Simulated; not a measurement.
Molecular dynamics of C2H6FInO (part 1 of 5)

C2H6FInO, computed with RKS r2SCAN/def2-SVP.

It belongs to a series of runs on one base structure; here: dynamics from the highest image of the converged band.

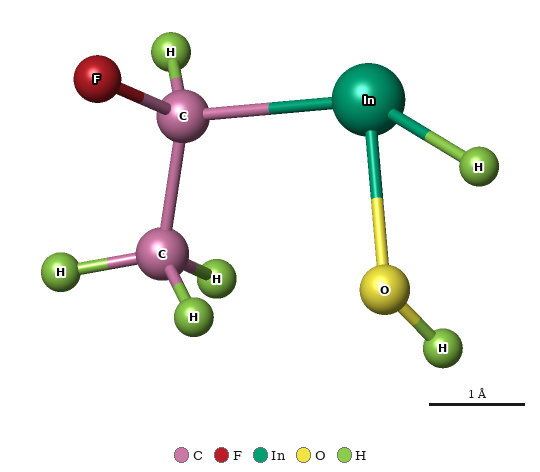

The structure as given in the input (ball-and-stick view, seen at a tilt). Sticks mark near contacts.

**The input**
```yaml
crystal:
  periodic: [false, false, false]
  atoms:
    - { symbol: C, position_ang: [-0.529572, -0.188774, -1.212113] }
    - { symbol: C, position_ang: [0.899685, 0.163399, -0.902514] }
    - { symbol: F, position_ang: [1.090422, 1.543221, -1.052088] }
    - { symbol: In, position_ang: [1.219442, -0.087034, 1.297737] }
    - { symbol: O, position_ang: [-0.812393, 0.241825, 2.065123] }
    - { symbol: H, position_ang: [-1.217322, 0.176884, -0.426983] }
    - { symbol: H, position_ang: [-0.639689, -1.284184, -1.280407] }
    - { symbol: H, position_ang: [-0.834589, 0.248758, -2.179093] }
    - { symbol: H, position_ang: [1.627098, -0.352108, -1.55021] }
    - { symbol: H, position_ang: [0.571631, 0.031782, 2.936089] }
    - { symbol: H, position_ang: [-1.309513, -0.550871, 2.32506] }
basis:
  gaussian: { orbitals: def2-SVP }
hamiltonian:
  xc: r2scan
md:
  timestep: 0.5
  n_steps: 140
  ensemble: nve
  temperature: 300.0
  initial_velocities: maxwell_boltzmann
  seed: 6600
```

Command:
```bash
dft run input.yaml --threads 2 --pin off --max-ram 3072MiB --backend cpu --events-out ev --progress --plain --runs-dir out
```

**Log**
```
Engine: dft, x86_64-unknown-linux-gnu
Functional definition: r2SCAN
  parameter k0 = 0.174
  parameter k1 = 0.065
  parameter a1 = 4.9479
  exchange = r2scan_x(k0 = k0, k1 = k1, a1 = a1)
  correlation = r2scan_c
1271 factors; their error is unknown
mean field evaluation 1: about -12086.9203 eV, gradient 7.6e1 eV
mean field evaluation 2: about -11947.9006 eV, gradient 1.9e2 eV
mean field evaluation 4: about -12099.1160 eV, gradient 1.9e1 eV
mean field evaluation 8: about -12100.3565 eV, gradient 5.4e-1 eV
mean field evaluation 16: about -12100.3144 eV, gradient 1.0e-3 eV
mean field -12100.31442293 eV, -444.6783531550 hartree, gradient 3.5e-5 eV, S^2 0.000000; 0 other end points of the search recorded, 0 dependent functions left out
the calculation of the forces begins
reference -12100.31443626 eV, -444.6783536448 hartree; 28, 28 occupied and 84, 84 virtual orbitals, 1271 factors
md step     0: t =     0.00 fs  T =   300.0 K  F+E_penalty+E_count = -12100.31442293 eV  E_kin = 0.349002 eV  conserved = -12099.96542093 eV  (32 SCF iters)
these checks for a lower state are left out or cut short: starts, cluster_reference, orbital_swaps, neighbouring_geometries, increment
1271 factors; their error is unknown
mean field -12100.30747399 eV, -444.6780977861 hartree, gradient 1.6e-5 eV, S^2 0.000000; 0 other end points of the search recorded, 0 dependent functions left out
the calculation of the forces begins
reference -12100.30748731 eV, -444.6780982758 hartree; 28, 28 occupied and 84, 84 virtual orbitals, 1271 factors
md step     1: t =     0.50 fs  T =   294.2 K  F+E_penalty+E_count = -12100.30747399 eV  E_kin = 0.342217 eV  conserved = -12099.96525661 eV  (34 SCF iters)
[... from here on the SCF iterations and repeated set-up lines of each step are left out, up to the last step ...]
md step     2: t =     1.00 fs  T =   278.1 K  F+E_penalty+E_count = -12100.28838522 eV  E_kin = 0.323531 eV  conserved = -12099.96485463 eV  (34 SCF iters)
md step     3: t =     1.50 fs  T =   257.0 K  F+E_penalty+E_count = -12100.26336504 eV  E_kin = 0.298993 eV  conserved = -12099.96437248 eV  (34 SCF iters)
md step     4: t =     2.00 fs  T =   237.1 K  F+E_penalty+E_count = -12100.23988179 eV  E_kin = 0.275883 eV  conserved = -12099.96399902 eV  (34 SCF iters)
md step     5: t =     2.50 fs  T =   223.4 K  F+E_penalty+E_count = -12100.22375249 eV  E_kin = 0.259891 eV  conserved = -12099.96386134 eV  (35 SCF iters)
md step     6: t =     3.00 fs  T =   217.7 K  F+E_penalty+E_count = -12100.21718044 eV  E_kin = 0.253218 eV  conserved = -12099.96396221 eV  (35 SCF iters)
md step     7: t =     3.50 fs  T =   218.7 K  F+E_penalty+E_count = -12100.21866521 eV  E_kin = 0.254465 eV  conserved = -12099.96420032 eV  (35 SCF iters)
md step     8: t =     4.00 fs  T =   223.5 K  F+E_penalty+E_count = -12100.22450758 eV  E_kin = 0.260059 eV  conserved = -12099.96444903 eV  (35 SCF iters)
md step     9: t =     4.50 fs  T =   228.8 K  F+E_penalty+E_count = -12100.23076148 eV  E_kin = 0.266138 eV  conserved = -12099.96462313 eV  (35 SCF iters)
md step    10: t =     5.00 fs  T =   232.0 K  F+E_penalty+E_count = -12100.23462070 eV  E_kin = 0.269929 eV  conserved = -12099.96469190 eV  (35 SCF iters)
md step    11: t =     5.50 fs  T =   232.4 K  F+E_penalty+E_count = -12100.23498369 eV  E_kin = 0.270329 eV  conserved = -12099.96465484 eV  (35 SCF iters)
md step    12: t =     6.00 fs  T =   230.4 K  F+E_penalty+E_count = -12100.23251901 eV  E_kin = 0.268004 eV  conserved = -12099.96451457 eV  (35 SCF iters)
md step    13: t =     6.50 fs  T =   228.1 K  F+E_penalty+E_count = -12100.22961597 eV  E_kin = 0.265344 eV  conserved = -12099.96427245 eV  (35 SCF iters)
md step    14: t =     7.00 fs  T =   228.9 K  F+E_penalty+E_count = -12100.23028575 eV  E_kin = 0.266336 eV  conserved = -12099.96395005 eV  (34 SCF iters)
md step    15: t =     7.50 fs  T =   237.3 K  F+E_penalty+E_count = -12100.23973022 eV  E_kin = 0.276118 eV  conserved = -12099.96361213 eV  (34 SCF iters)
md step    16: t =     8.00 fs  T =   257.8 K  F+E_penalty+E_count = -12100.26328961 eV  E_kin = 0.299933 eV  conserved = -12099.96335614 eV  (33 SCF iters)
md step    17: t =     8.50 fs  T =   293.7 K  F+E_penalty+E_count = -12100.30497693 eV  E_kin = 0.341723 eV  conserved = -12099.96325352 eV  (33 SCF iters)
md step    18: t =     9.00 fs  T =   346.6 K  F+E_penalty+E_count = -12100.36646382 eV  E_kin = 0.403178 eV  conserved = -12099.96328604 eV  (32 SCF iters)
md step    19: t =     9.50 fs  T =   416.1 K  F+E_penalty+E_count = -12100.44740347 eV  E_kin = 0.484052 eV  conserved = -12099.96335175 eV  (33 SCF iters)
md step    20: t =    10.00 fs  T =   501.7 K  F+E_penalty+E_count = -12100.54697110 eV  E_kin = 0.583605 eV  conserved = -12099.96336656 eV  (33 SCF iters)
md step    21: t =    10.50 fs  T =   603.3 K  F+E_penalty+E_count = -12100.66518365 eV  E_kin = 0.701797 eV  conserved = -12099.96338704 eV  (33 SCF iters)
md step    22: t =    11.00 fs  T =   720.7 K  F+E_penalty+E_count = -12100.80216985 eV  E_kin = 0.838448 eV  conserved = -12099.96372190 eV  (32 SCF iters)
md step    23: t =    11.50 fs  T =   850.2 K  F+E_penalty+E_count = -12100.95398424 eV  E_kin = 0.989021 eV  conserved = -12099.96496373 eV  (33 SCF iters)
md step    24: t =    12.00 fs  T =   977.0 K  F+E_penalty+E_count = -12101.10454170 eV  E_kin = 1.136586 eV  conserved = -12099.96795546 eV  (31 SCF iters)
md step    25: t =    12.50 fs  T =  1067.6 K  F+E_penalty+E_count = -12101.21515657 eV  E_kin = 1.242036 eV  conserved = -12099.97312054 eV  (31 SCF iters)
md step    26: t =    13.00 fs  T =  1069.9 K  F+E_penalty+E_count = -12101.22284771 eV  E_kin = 1.244653 eV  conserved = -12099.97819434 eV  (31 SCF iters)
md step    27: t =    13.50 fs  T =   948.6 K  F+E_penalty+E_count = -12101.07927402 eV  E_kin = 1.103510 eV  conserved = -12099.97576404 eV  (31 SCF iters)
md step    28: t =    14.00 fs  T =   766.1 K  F+E_penalty+E_count = -12100.85208596 eV  E_kin = 0.891233 eV  conserved = -12099.96085329 eV  (31 SCF iters)
md step    29: t =    14.50 fs  T =   700.7 K  F+E_penalty+E_count = -12100.76523136 eV  E_kin = 0.815160 eV  conserved = -12099.95007146 eV  (31 SCF iters)
md step    30: t =    15.00 fs  T =   860.9 K  F+E_penalty+E_count = -12100.96308217 eV  E_kin = 1.001474 eV  conserved = -12099.96160809 eV  (31 SCF iters)
md step    31: t =    15.50 fs  T =  1126.7 K  F+E_penalty+E_count = -12101.28841115 eV  E_kin = 1.310686 eV  conserved = -12099.97772543 eV  (31 SCF iters)
md step    32: t =    16.00 fs  T =  1306.5 K  F+E_penalty+E_count = -12101.50112978 eV  E_kin = 1.519876 eV  conserved = -12099.98125424 eV  (32 SCF iters)
md step    33: t =    16.50 fs  T =  1328.2 K  F+E_penalty+E_count = -12101.52171966 eV  E_kin = 1.545184 eV  conserved = -12099.97653536 eV  (31 SCF iters)
md step    34: t =    17.00 fs  T =  1227.4 K  F+E_penalty+E_count = -12101.39879582 eV  E_kin = 1.427939 eV  conserved = -12099.97085636 eV  (31 SCF iters)
md step    35: t =    17.50 fs  T =  1067.0 K  F+E_penalty+E_count = -12101.20808302 eV  E_kin = 1.241307 eV  conserved = -12099.96677612 eV  (31 SCF iters)
md step    36: t =    18.00 fs  T =   897.6 K  F+E_penalty+E_count = -12101.00845142 eV  E_kin = 1.044203 eV  conserved = -12099.96424803 eV  (31 SCF iters)
md step    37: t =    18.50 fs  T =   752.4 K  F+E_penalty+E_count = -12100.83805516 eV  E_kin = 0.875341 eV  conserved = -12099.96271440 eV  (32 SCF iters)
md step    38: t =    19.00 fs  T =   652.4 K  F+E_penalty+E_count = -12100.72072181 eV  E_kin = 0.758922 eV  conserved = -12099.96179944 eV  (31 SCF iters)
md step    39: t =    19.50 fs  T =   609.9 K  F+E_penalty+E_count = -12100.67089002 eV  E_kin = 0.709530 eV  conserved = -12099.96135980 eV  (32 SCF iters)
md step    40: t =    20.00 fs  T =   631.1 K  F+E_penalty+E_count = -12100.69556921 eV  E_kin = 0.734210 eV  conserved = -12099.96135916 eV  (32 SCF iters)
md step    41: t =    20.50 fs  T =   716.1 K  F+E_penalty+E_count = -12100.79484409 eV  E_kin = 0.833042 eV  conserved = -12099.96180192 eV  (32 SCF iters)
md step    42: t =    21.00 fs  T =   858.7 K  F+E_penalty+E_count = -12100.96180203 eV  E_kin = 0.998989 eV  conserved = -12099.96281337 eV  (31 SCF iters)
md step    43: t =    21.50 fs  T =  1045.2 K  F+E_penalty+E_count = -12101.18075592 eV  E_kin = 1.215948 eV  conserved = -12099.96480749 eV  (32 SCF iters)
md step    44: t =    22.00 fs  T =  1248.9 K  F+E_penalty+E_count = -12101.42145352 eV  E_kin = 1.452847 eV  conserved = -12099.96860666 eV  (31 SCF iters)
md step    45: t =    22.50 fs  T =  1420.9 K  F+E_penalty+E_count = -12101.62818894 eV  E_kin = 1.653036 eV  conserved = -12099.97515344 eV  (31 SCF iters)
md step    46: t =    23.00 fs  T =  1484.4 K  F+E_penalty+E_count = -12101.71043465 eV  E_kin = 1.726870 eV  conserved = -12099.98356457 eV  (30 SCF iters)
md step    47: t =    23.50 fs  T =  1358.8 K  F+E_penalty+E_count = -12101.56691880 eV  E_kin = 1.580703 eV  conserved = -12099.98621531 eV  (30 SCF iters)
md step    48: t =    24.00 fs  T =  1062.3 K  F+E_penalty+E_count = -12101.20553995 eV  E_kin = 1.235866 eV  conserved = -12099.96967403 eV  (31 SCF iters)
md step    49: t =    24.50 fs  T =   822.2 K  F+E_penalty+E_count = -12100.90171907 eV  E_kin = 0.956538 eV  conserved = -12099.94518101 eV  (31 SCF iters)
md step    50: t =    25.00 fs  T =   893.6 K  F+E_penalty+E_count = -12100.99275955 eV  E_kin = 1.039610 eV  conserved = -12099.95314919 eV  (31 SCF iters)
md step    51: t =    25.50 fs  T =  1197.6 K  F+E_penalty+E_count = -12101.37245285 eV  E_kin = 1.393251 eV  conserved = -12099.97920136 eV  (31 SCF iters)
md step    52: t =    26.00 fs  T =  1440.6 K  F+E_penalty+E_count = -12101.66290420 eV  E_kin = 1.675891 eV  conserved = -12099.98701283 eV  (31 SCF iters)
md step    53: t =    26.50 fs  T =  1480.6 K  F+E_penalty+E_count = -12101.70263178 eV  E_kin = 1.722406 eV  conserved = -12099.98022595 eV  (31 SCF iters)
md step    54: t =    27.00 fs  T =  1360.4 K  F+E_penalty+E_count = -12101.55426418 eV  E_kin = 1.582577 eV  conserved = -12099.97168752 eV  (31 SCF iters)
md step    55: t =    27.50 fs  T =  1172.8 K  F+E_penalty+E_count = -12101.33039167 eV  E_kin = 1.364414 eV  conserved = -12099.96597778 eV  (31 SCF iters)
md step    56: t =    28.00 fs  T =   988.9 K  F+E_penalty+E_count = -12101.11348508 eV  E_kin = 1.150409 eV  conserved = -12099.96307630 eV  (31 SCF iters)
md step    57: t =    28.50 fs  T =   847.4 K  F+E_penalty+E_count = -12100.94776494 eV  E_kin = 0.985808 eV  conserved = -12099.96195701 eV  (31 SCF iters)
md step    58: t =    29.00 fs  T =   764.8 K  F+E_penalty+E_count = -12100.85140427 eV  E_kin = 0.889741 eV  conserved = -12099.96166323 eV  (31 SCF iters)
md step    59: t =    29.50 fs  T =   746.3 K  F+E_penalty+E_count = -12100.82982444 eV  E_kin = 0.868230 eV  conserved = -12099.96159438 eV  (32 SCF iters)
md step    60: t =    30.00 fs  T =   793.2 K  F+E_penalty+E_count = -12100.88437884 eV  E_kin = 0.922758 eV  conserved = -12099.96162078 eV  (31 SCF iters)
md step    61: t =    30.50 fs  T =   904.5 K  F+E_penalty+E_count = -12101.01432942 eV  E_kin = 1.052278 eV  conserved = -12099.96205104 eV  (31 SCF iters)
md step    62: t =    31.00 fs  T =  1073.5 K  F+E_penalty+E_count = -12101.21241580 eV  E_kin = 1.248889 eV  conserved = -12099.96352643 eV  (32 SCF iters)
md step    63: t =    31.50 fs  T =  1279.6 K  F+E_penalty+E_count = -12101.45559308 eV  E_kin = 1.488637 eV  conserved = -12099.96695587 eV  (30 SCF iters)
md step    64: t =    32.00 fs  T =  1477.9 K  F+E_penalty+E_count = -12101.69256643 eV  E_kin = 1.719284 eV  conserved = -12099.97328202 eV  (31 SCF iters)
md step    65: t =    32.50 fs  T =  1591.6 K  F+E_penalty+E_count = -12101.83361113 eV  E_kin = 1.851570 eV  conserved = -12099.98204136 eV  (30 SCF iters)
md step    66: t =    33.00 fs  T =  1530.1 K  F+E_penalty+E_count = -12101.76718775 eV  E_kin = 1.779984 eV  conserved = -12099.98720377 eV  (30 SCF iters)
md step    67: t =    33.50 fs  T =  1275.2 K  F+E_penalty+E_count = -12101.45923183 eV  E_kin = 1.483482 eV  conserved = -12099.97575027 eV  (30 SCF iters)
md step    68: t =    34.00 fs  T =  1004.2 K  F+E_penalty+E_count = -12101.11920699 eV  E_kin = 1.168233 eV  conserved = -12099.95097440 eV  (31 SCF iters)
md step    69: t =    34.50 fs  T =   988.3 K  F+E_penalty+E_count = -12101.10023579 eV  E_kin = 1.149685 eV  conserved = -12099.95055079 eV  (31 SCF iters)
md step    70: t =    35.00 fs  T =  1233.2 K  F+E_penalty+E_count = -12101.40921367 eV  E_kin = 1.434674 eV  conserved = -12099.97453936 eV  (31 SCF iters)
md step    71: t =    35.50 fs  T =  1477.7 K  F+E_penalty+E_count = -12101.70468726 eV  E_kin = 1.719107 eV  conserved = -12099.98558074 eV  (30 SCF iters)
md step    72: t =    36.00 fs  T =  1549.1 K  F+E_penalty+E_count = -12101.78261063 eV  E_kin = 1.802113 eV  conserved = -12099.98049759 eV  (30 SCF iters)
md step    73: t =    36.50 fs  T =  1464.0 K  F+E_penalty+E_count = -12101.67538487 eV  E_kin = 1.703154 eV  conserved = -12099.97223042 eV  (30 SCF iters)
md step    74: t =    37.00 fs  T =  1306.7 K  F+E_penalty+E_count = -12101.48684115 eV  E_kin = 1.520111 eV  conserved = -12099.96673005 eV  (32 SCF iters)
md step    75: t =    37.50 fs  T =  1143.3 K  F+E_penalty+E_count = -12101.29423671 eV  E_kin = 1.330051 eV  conserved = -12099.96418549 eV  (32 SCF iters)
md step    76: t =    38.00 fs  T =  1007.8 K  F+E_penalty+E_count = -12101.13567229 eV  E_kin = 1.172407 eV  conserved = -12099.96326573 eV  (31 SCF iters)
md step    77: t =    38.50 fs  T =   913.8 K  F+E_penalty+E_count = -12101.02590946 eV  E_kin = 1.063035 eV  conserved = -12099.96287445 eV  (32 SCF iters)
md step    78: t =    39.00 fs  T =   867.4 K  F+E_penalty+E_count = -12100.97164080 eV  E_kin = 1.009133 eV  conserved = -12099.96250811 eV  (32 SCF iters)
md step    79: t =    39.50 fs  T =   874.0 K  F+E_penalty+E_count = -12100.97889453 eV  E_kin = 1.016752 eV  conserved = -12099.96214267 eV  (31 SCF iters)
md step    80: t =    40.00 fs  T =   938.1 K  F+E_penalty+E_count = -12101.05339747 eV  E_kin = 1.091312 eV  conserved = -12099.96208542 eV  (31 SCF iters)
md step    81: t =    40.50 fs  T =  1059.8 K  F+E_penalty+E_count = -12101.19585545 eV  E_kin = 1.232899 eV  conserved = -12099.96295649 eV  (30 SCF iters)
md step    82: t =    41.00 fs  T =  1226.6 K  F+E_penalty+E_count = -12101.39268308 eV  E_kin = 1.426939 eV  conserved = -12099.96574416 eV  (31 SCF iters)
md step    83: t =    41.50 fs  T =  1401.6 K  F+E_penalty+E_count = -12101.60215519 eV  E_kin = 1.630537 eV  conserved = -12099.97161834 eV  (31 SCF iters)
md step    84: t =    42.00 fs  T =  1513.0 K  F+E_penalty+E_count = -12101.74071179 eV  E_kin = 1.760175 eV  conserved = -12099.98053633 eV  (31 SCF iters)
md step    85: t =    42.50 fs  T =  1466.9 K  F+E_penalty+E_count = -12101.69352041 eV  E_kin = 1.706497 eV  conserved = -12099.98702340 eV  (31 SCF iters)
md step    86: t =    43.00 fs  T =  1229.4 K  F+E_penalty+E_count = -12101.40773275 eV  E_kin = 1.430187 eV  conserved = -12099.97754622 eV  (31 SCF iters)
md step    87: t =    43.50 fs  T =   960.7 K  F+E_penalty+E_count = -12101.07004902 eV  E_kin = 1.117658 eV  conserved = -12099.95239147 eV  (31 SCF iters)
md step    88: t =    44.00 fs  T =   939.6 K  F+E_penalty+E_count = -12101.04299451 eV  E_kin = 1.093017 eV  conserved = -12099.94997725 eV  (31 SCF iters)
md step    89: t =    44.50 fs  T =  1189.4 K  F+E_penalty+E_count = -12101.35854115 eV  E_kin = 1.383721 eV  conserved = -12099.97482061 eV  (32 SCF iters)
md step    90: t =    45.00 fs  T =  1442.2 K  F+E_penalty+E_count = -12101.66460781 eV  E_kin = 1.677743 eV  conserved = -12099.98686466 eV  (31 SCF iters)
md step    91: t =    45.50 fs  T =  1512.7 K  F+E_penalty+E_count = -12101.74115660 eV  E_kin = 1.759839 eV  conserved = -12099.98131804 eV  (31 SCF iters)
md step    92: t =    46.00 fs  T =  1419.6 K  F+E_penalty+E_count = -12101.62404027 eV  E_kin = 1.651524 eV  conserved = -12099.97251638 eV  (31 SCF iters)
md step    93: t =    46.50 fs  T =  1252.5 K  F+E_penalty+E_count = -12101.42398067 eV  E_kin = 1.457039 eV  conserved = -12099.96694132 eV  (31 SCF iters)
md step    94: t =    47.00 fs  T =  1079.2 K  F+E_penalty+E_count = -12101.21979188 eV  E_kin = 1.255424 eV  conserved = -12099.96436773 eV  (31 SCF iters)
md step    95: t =    47.50 fs  T =   934.6 K  F+E_penalty+E_count = -12101.05038535 eV  E_kin = 1.087202 eV  conserved = -12099.96318334 eV  (31 SCF iters)
md step    96: t =    48.00 fs  T =   835.5 K  F+E_penalty+E_count = -12100.93439513 eV  E_kin = 0.971958 eV  conserved = -12099.96243705 eV  (31 SCF iters)
md step    97: t =    48.50 fs  T =   792.3 K  F+E_penalty+E_count = -12100.88356650 eV  E_kin = 0.921668 eV  conserved = -12099.96189892 eV  (32 SCF iters)
md step    98: t =    49.00 fs  T =   811.9 K  F+E_penalty+E_count = -12100.90622277 eV  E_kin = 0.944521 eV  conserved = -12099.96170212 eV  (32 SCF iters)
md step    99: t =    49.50 fs  T =   896.6 K  F+E_penalty+E_count = -12101.00520510 eV  E_kin = 1.043038 eV  conserved = -12099.96216738 eV  (32 SCF iters)
md step   100: t =    50.00 fs  T =  1039.3 K  F+E_penalty+E_count = -12101.17292880 eV  E_kin = 1.209093 eV  conserved = -12099.96383597 eV  (31 SCF iters)
md step   101: t =    50.50 fs  T =  1217.1 K  F+E_penalty+E_count = -12101.38347462 eV  E_kin = 1.415938 eV  conserved = -12099.96753650 eV  (31 SCF iters)
```

The r2SCAN/def2-SVP dynamics run behind this (11 atoms in its input) took 8.3 min of wall time on 2 threads of Intel Xeon Platinum 8259CL (Skylake/Cascade Lake), with a peak memory of 0.19 GiB. The host was shared, and the program was a development build.
